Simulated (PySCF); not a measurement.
## Frequency calculation, with input and output: CrH$_{6}$

CrH$_{6}$, computed with RKS-based PBE0, Cr def2-TZVP, H def2-TZVP; non-relativistic Hamiltonian; density fitting (PySCF 2.14.0).

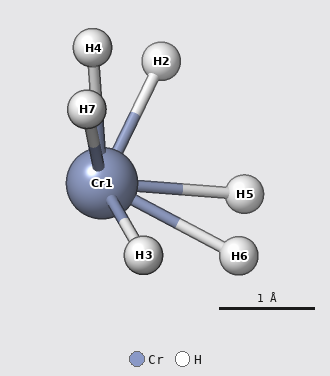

**Figure 1.** The structure (ball-and-stick view, seen at a tilt; atoms are numbered from 1 in the order of the input). Sticks mark near contacts. Bond lengths as drawn: Cr–H 1.59 to 1.63 Å.

Input
```python
from pyscf import gto, scf, dft
mol = gto.M(atom='''
Cr    -0.047475    -0.047474     0.047012
H      0.924042     0.924018     0.842162
H     -0.243583    -0.243564    -1.515996
H      1.558460    -0.302249    -0.063527
H     -0.302224     1.558466    -0.063509
H     -0.673324     1.187379    -0.812991
H      1.187359    -0.673336    -0.813009''',
    basis={'Cr': 'def2-TZVP', 'H': 'def2-TZVP'},
    charge=0, spin=0)
mf = dft.RKS(mol, xc='PBE0')
mf.grids.atom_grid = (75, 302)
aux = {'Cr': 'def2-universal-JKFIT', 'H': 'def2-universal-JKFIT'}
mf = mf.density_fit(auxbasis=aux)
mf.conv_tol = 1e-09
mf.diis_space = 10
mf.max_cycle = 60
mf.verbose = 4
mf.kernel()
```

The script is an equivalent of the set-up of the self-consistent field. The run itself was carried out by a driver, which started from the orbitals of the step before it where there was one and computed the further properties.

Run on 2 threads of Arm Neoverse V1, 112 GiB of memory available, shared host.

Run as:
```bash
OMP_NUM_THREADS=2 python axn.py task.json out
```

What the program printed
```
init E= -1047.65287368
  HOMO = -0.208597589493188  LUMO = -0.0460049321413311  gap/eV = 4.42437
cycle= 1 E= -1047.65287368  delta_E= -8.64e-12  |g|= 9.76e-06  |ddm|= 6.24e-06
  HOMO = -0.208593974545209  LUMO = -0.0460021090562372  gap/eV = 4.42435
Extra cycle  E= -1047.65287367979  delta_E= 2.18e-10  |g|= 3.8e-05  |ddm|= 2.08e-05
converged SCF energy = -1047.65287367979
```

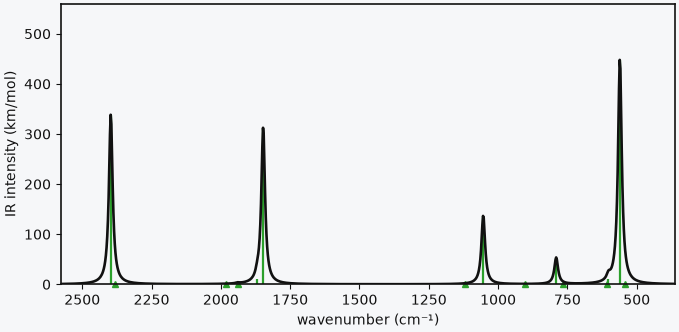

**Figure 2.** Harmonic infrared spectrum, unscaled: sticks (degenerate modes added up, dark ones marked on the axis) with a Lorentzian envelope of 16 cm⁻¹ full width, scaled to the tallest stick. 15 modes from 542 to 2397 cm⁻¹, none imaginary. The strongest line is at 561 cm⁻¹ (448 km/mol). All modes, in cm⁻¹ (km/mol): 542 (0.1), 561 (448), 602 (11.2), 607 (0.0), 765 (0.1), 790 (53), 905 (0.0), 1054 (137), 1118 (0.0), 1847 (311), 1869 (10.0), 1939 (1.6), 1981 (0.0), 2383 (0.1), 2397 (337).

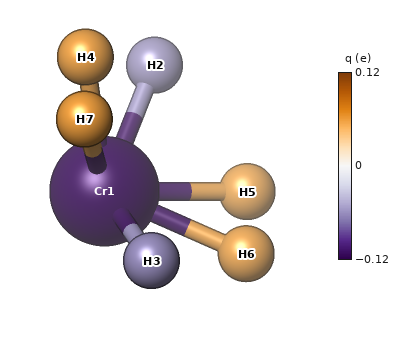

**Figure 3.** Mulliken charges, as the colour of each atom (ball-and-stick view, seen at a tilt; atoms are numbered from 1 in the order of the input). By element: Cr −0.11 and H −0.06 to +0.06 e.

Summary

- outcome: converged
- total energy: −1047.652874 hartree
- HOMO: −5.68 eV
- LUMO: −1.25 eV
- zero-point energy: 0.044104 hartree
- dipole moment: 2.57 D
- wavenumbers, lowest and highest: 542 and 2397 cm⁻¹
- wall time: 42 s (CPU time 72 s)
- peak memory: 1.4 GiB
